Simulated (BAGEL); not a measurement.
# A workflow on WO3 (tungsten trioxide)

We compute a single-point energy (HF/ANO-RCC-VDZP), then energy and forces (CASSCF(6,5)/ANO-RCC-VDZP) of WO3 (tungsten trioxide). 

The results are computed with BAGEL 1.2.2.

2 further runs of the same task are left out: 2 that didn't finish.

## (1) Starting point

WO3 has 4 atoms, charge 0, and is taken as a singlet. SMILES: `[O]=[W](=[O])=[O]`. The coordinates come from a PBE0-D4/def2-TZVP relaxation.

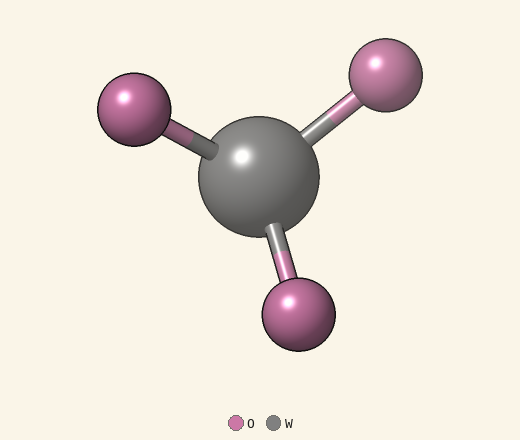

The structure, seen from a chosen angle (oxygen pink, tungsten grey).

## (2) A single-point energy at HF/ANO-RCC-VDZP (DKH2, density fitting with AutoAux) (run 1)

calc.json reads:

```json
{ "bagel": [

{
  "title": "molecule",
  "basis": "ano-rcc-vdzp.json",
  "df_basis": "ano-rcc-vdzp-autoaux.json",
  "dkh": true,
  "geometry": [
    { "atom": "O", "xyz": [ -0.44880995,  0.50115537,  2.93852412 ] },
    { "atom": "W", "xyz": [ -0.69239565, -0.53611530, -0.12321014 ] },
    { "atom": "O", "xyz": [  2.02521949, -2.16052388, -0.81995217 ] },
    { "atom": "O", "xyz": [ -0.77894511,  2.08153333, -2.03391223 ] }
  ]
},
{ "title": "hf" },
{ "title": "print", "file": "orbitals.molden", "orbitals": true }

]}
```

The basis set ANO-RCC-VDZP is read from a file made from the Basis Set Exchange's data (not shown).

The run is started by

```sh
$ BAGEL_NUM_THREADS=1 BAGEL calc.json > calc.out
```

Standard output:

```text
* using 1 threads per process

  ===============================================================
  ===============================================================

  *** Geometry ***

  { "atom" : "O", "xyz" : [     -0.448810,      0.501155,      2.938524 ] },
  { "atom" : "W", "xyz" : [     -0.692396,     -0.536115,     -0.123210 ] },
  { "atom" : "O", "xyz" : [      2.025219,     -2.160524,     -0.819952 ] },
  { "atom" : "O", "xyz" : [     -0.778945,      2.081533,     -2.033912 ] },

  Number of auxiliary basis functions:     1148

  Since a DF basis is specified, we compute 2- and 3-index integrals:
    o Being stored without compression. Storage requirement is 0.111 GB

  Number of basis functions:      110
  Number of electrons      :       98

    * METHOD: MOLECULE                             6.82

  *** RHF ***

  === Nuclear Repulsion ===
   584.5551728853

      * DIIS with orbital gradients will be used.

  === RHF iteration (ano-rcc-vdzp.json) ===
      0     -16346.67826168          0.12024792           1.16
      1     -16286.22987142          0.39030586           1.26
      2     -16350.99653397          0.03040679           1.01
      3     -16351.27898430          0.02079288           1.06
      4     -16351.65755996          0.00318147           0.85
      5     -16351.66609963          0.00066758           0.92
      6     -16351.66649972          0.00025503           1.19
      7     -16351.66662842          0.00008083           1.15
      8     -16351.66666426          0.00003929           1.22
      9     -16351.66667126          0.00001907           1.27
     10     -16351.66667373          0.00001149           1.06
     11     -16351.66667398          0.00000721           0.88
     12     -16351.66667408          0.00000209           0.85
     13     -16351.66667409          0.00000147           0.85
     14     -16351.66667411          0.00000068           0.85
     15     -16351.66667411          0.00000041           0.86
     16     -16351.66667411          0.00000017           0.91
     17     -16351.66667410          0.00000011           0.86
     18     -16351.66667410          0.00000007           0.93
     19     -16351.66667411          0.00000005           0.85
     20     -16351.66667411          0.00000003           0.87
     21     -16351.66667411          0.00000002           0.88
     22     -16351.66667411          0.00000001           0.84
    * SCF iteration converged.

    * Permanent dipole moment:
           (    2.155993,     1.522938,     0.340652) a.u.

    * METHOD: HF                                  28.47

    * METHOD: PRINT                                0.02

  ===============================================================
```

Run time: 36 s. Hardware: 1 thread of Intel Xeon Platinum 8259CL at 2.50GHz (Skylake/Cascade Lake), shared host; peak memory 0.44 GiB.

## (3) Energy and forces at CASSCF(6,5)/ANO-RCC-VDZP (DKH2, density fitting with AutoAux, 3 states averaged, root 2) (run 2)

job.json reads:

```json
{ "bagel" : [

{
  "title" : "molecule",
  "basis" : "ano-rcc-vdzp.json",
  "df_basis" : "ano-rcc-vdzp-autoaux.json",
  "angstrom" : false,
  "dkh" : true,
  "geometry" : [
    { "atom" : "O", "xyz" : [ -0.44880995,  0.50115537,  2.93852412 ] },
    { "atom" : "W", "xyz" : [ -0.69239565, -0.53611530, -0.12321014 ] },
    { "atom" : "O", "xyz" : [  2.02521949, -2.16052388, -0.81995217 ] },
    { "atom" : "O", "xyz" : [ -0.77894511,  2.08153333, -2.03391223 ] }
  ]
},
{
  "title" : "hf"
},
{
  "title" : "force",
  "target" : 1,
  "method" : [
    {
      "title" : "casscf",
      "nstate" : 3,
      "nact" : 5,
      "nclosed" : 46,
      "active" : [41, 44, 45, 51, 52],
      "maxiter" : 200,
      "natocc" : true
    }
  ]
}

]}
```

The basis set ANO-RCC-VDZP is read from a file made from the Basis Set Exchange's data (not shown).

The run is started by

```sh
$ BAGEL_NUM_THREADS=1 BAGEL job.json > job.out
```

Standard output:

```text
* using 1 threads per process

  ===============================================================
  ===============================================================

  *** Geometry ***

  { "atom" : "O", "xyz" : [     -0.448810,      0.501155,      2.938524 ] },
  { "atom" : "W", "xyz" : [     -0.692396,     -0.536115,     -0.123210 ] },
  { "atom" : "O", "xyz" : [      2.025219,     -2.160524,     -0.819952 ] },
  { "atom" : "O", "xyz" : [     -0.778945,      2.081533,     -2.033912 ] },

  Number of auxiliary basis functions:     1148

  Since a DF basis is specified, we compute 2- and 3-index integrals:
    o Being stored without compression. Storage requirement is 0.111 GB

  Number of basis functions:      110
  Number of electrons      :       98

    * METHOD: MOLECULE                             6.39

  *** RHF ***

  === Nuclear Repulsion ===
   584.5551728853

      * DIIS with orbital gradients will be used.

  === RHF iteration (ano-rcc-vdzp.json) ===
      0     -16346.67826168          0.12024792           0.85
      1     -16286.22987142          0.39030586           0.94
      2     -16350.99653397          0.03040679           0.87
      3     -16351.27898430          0.02079288           0.86
      4     -16351.65755996          0.00318147           0.92
      5     -16351.66609963          0.00066758           0.86
      6     -16351.66649972          0.00025503           1.34
      7     -16351.66662842          0.00008083           1.27
      8     -16351.66666426          0.00003929           1.32
      9     -16351.66667126          0.00001907           0.97
     10     -16351.66667373          0.00001149           0.91
     11     -16351.66667398          0.00000721           0.99
     12     -16351.66667408          0.00000209           1.18
     13     -16351.66667409          0.00000147           1.31
     14     -16351.66667411          0.00000068           1.11
     15     -16351.66667411          0.00000041           0.88
     16     -16351.66667411          0.00000017           0.89
     17     -16351.66667410          0.00000011           0.87
     18     -16351.66667410          0.00000007           0.92
     19     -16351.66667411          0.00000005           1.10
     20     -16351.66667411          0.00000003           1.38
     21     -16351.66667411          0.00000002           1.10
     22     -16351.66667411          0.00000001           0.95
    * SCF iteration converged.

    * Permanent dipole moment:
           (    2.155993,     1.522938,     0.340652) a.u.

    * METHOD: HF                                  29.73

  The gradients will be computed analytically.
  ---------------------------
      CASSCF calculation
  ---------------------------

    ==== Active orbitals : =====
         Orbital 41
         Orbital 44
         Orbital 45
         Orbital 51
         Orbital 52
    ============================

    * nstate   :      3
    * nclosed  :     46
    * nact     :      5
    * nvirt    :     59
  === CASSCF iteration (ano-rcc-vdzp.json) ===

    * Using the second-order algorithm

      0  0    -16351.68032880     4.20e-03      0.39
      0  1    -16351.35029627     0.00e+00      0.39
      0  2    -16351.33702462     0.00e+00      0.39

      1  0    -16351.67964862     1.53e-03     10.70
      1  1    -16351.36784188     0.00e+00     10.70
      1  2    -16351.35743378     0.00e+00     10.70

      2  0    -16351.67620575     1.46e-03      7.52
      2  1    -16351.38573116     0.00e+00      7.52
      2  2    -16351.37675387     0.00e+00      7.52

      3  0    -16351.67152789     1.39e-03      9.11
      3  1    -16351.41231057     0.00e+00      9.11
      3  2    -16351.40018774     0.00e+00      9.11

      4  0    -16351.66025084     2.34e-03      8.91
      4  1    -16351.48905035     0.00e+00      8.91
      4  2    -16351.45879257     0.00e+00      8.91

      5  0    -16351.65426120     2.43e-03      6.68
      5  1    -16351.59061140     0.00e+00      6.68
      5  2    -16351.51863474     0.00e+00      6.68

      6  0    -16351.68595533     2.47e-03      6.18
      6  1    -16351.61939793     0.00e+00      6.18
      6  2    -16351.54140768     0.00e+00      6.18

      7  0    -16351.69430014     1.15e-03      6.58
      7  1    -16351.63550937     0.00e+00      6.58
      7  2    -16351.59673705     0.00e+00      6.58

      8  0    -16351.69455071     2.72e-04      6.60
      8  1    -16351.63924905     0.00e+00      6.60
      8  2    -16351.60411319     0.00e+00      6.60
[... 888 further lines ...]
    186  1    -16351.63896798     0.00e+00      5.45
    186  2    -16351.61223119     0.00e+00      5.45

    187  0    -16351.69390571     3.76e-08      5.35
    187  1    -16351.63896813     0.00e+00      5.35
    187  2    -16351.61223118     0.00e+00      5.35

    188  0    -16351.69390556     3.74e-08      6.10
    188  1    -16351.63896829     0.00e+00      6.10
    188  2    -16351.61223118     0.00e+00      6.10

    189  0    -16351.69390541     3.76e-08      5.33
    189  1    -16351.63896845     0.00e+00      5.33
    189  2    -16351.61223117     0.00e+00      5.33

    190  0    -16351.69390527     3.57e-08      6.31
    190  1    -16351.63896859     0.00e+00      6.31
    190  2    -16351.61223117     0.00e+00      6.31

    191  0    -16351.69390513     3.42e-08      6.08
    191  1    -16351.63896874     0.00e+00      6.08
    191  2    -16351.61223115     0.00e+00      6.08

    192  0    -16351.69390500     3.30e-08      5.18
    192  1    -16351.63896887     0.00e+00      5.18
    192  2    -16351.61223116     0.00e+00      5.18

[... 14 lines of this table left out ...]
    196  2    -16351.61223114     0.00e+00      5.44

    197  0    -16351.69390439     2.92e-08      6.46
    197  1    -16351.63896949     0.00e+00      6.46
    197  2    -16351.61223114     0.00e+00      6.46

    198  0    -16351.69390428     2.85e-08      5.50
    198  1    -16351.63896961     0.00e+00      5.50
    198  2    -16351.61223114     0.00e+00      5.50

    199  0    -16351.69390418     2.70e-08      6.08
    199  1    -16351.63896972     0.00e+00      6.08
    199  2    -16351.61223114     0.00e+00      6.08

  ERROR: EXCEPTION RAISED:  Max iteration reached during the second-order optimization.
```

It took 21 min on 1 thread of Intel Xeon Platinum 8259CL at 2.50GHz (Skylake/Cascade Lake), shared host; peak memory 0.48 GiB.

The iterations ended before the threshold was met.

## (4) Results

| quantity | value |
| --- | --- |
| run 1, HF/ANO-RCC-VDZP: total energy | -16351.66667 Eh |
| run 1, HF/ANO-RCC-VDZP: dipole moment | 6.76 D |
| run 1, HF/ANO-RCC-VDZP: HOMO energy | -13.37 eV |
| run 1, HF/ANO-RCC-VDZP: LUMO energy | -2.71 eV |
| run 1, HF/ANO-RCC-VDZP: HOMO–LUMO gap | 10.66 eV |
| run 2, CASSCF(6,5)/ANO-RCC-VDZP | no result (not converged) |

In words: 1 of the 2 runs did not end normally.
